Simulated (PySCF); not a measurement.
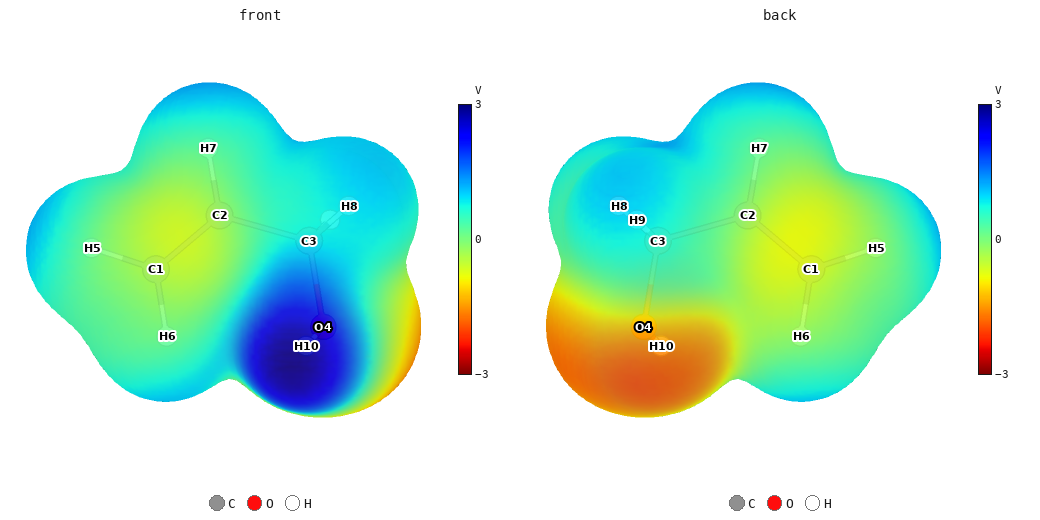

Figure. C3H6O (SMILES C=CCO). The molecular electrostatic potential painted on the density surface at 0.004 e/bohr³, seen from the front and from behind; the colour scale runs from red (negative) to blue (positive).

Geometry: PBE0-D3(BJ)/def2-SVP.

These are results of PBE0/pcSseg-1, SCF density, gas phase, non-relativistic in PySCF, not measurements.

```xyz
10

C     1.4172    0.4077    0.0381
C     0.4535   -0.4429    0.3900
C    -0.9021   -0.4914   -0.2493
O    -1.1572    0.5465   -1.1479
H     2.3904    0.4093    0.5345
H     1.2605    1.1210   -0.7762
H     0.6273   -1.1698    1.1927
H    -1.6720   -0.5513    0.5491
H    -0.9985   -1.4335   -0.8178
H    -1.0898    1.3751   -0.6605
```

Describe the electrostatic potential map.

The most negative region (about −1.9 V) lies over O4, the most positive (about +2.8 V) over H10. O4 is a likely acceptor of a hydrogen bond.

How polar is the molecule by this calculation?

Its dipole moment is 1.53 D.

Time and hardware: the PBE0/pcSseg-1 NMR shielding run behind this (10 atoms in its input) took 7.5 s on one thread of Arm Neoverse V1, with a peak memory of 0.46 GiB. The host was shared, so the time is rough.
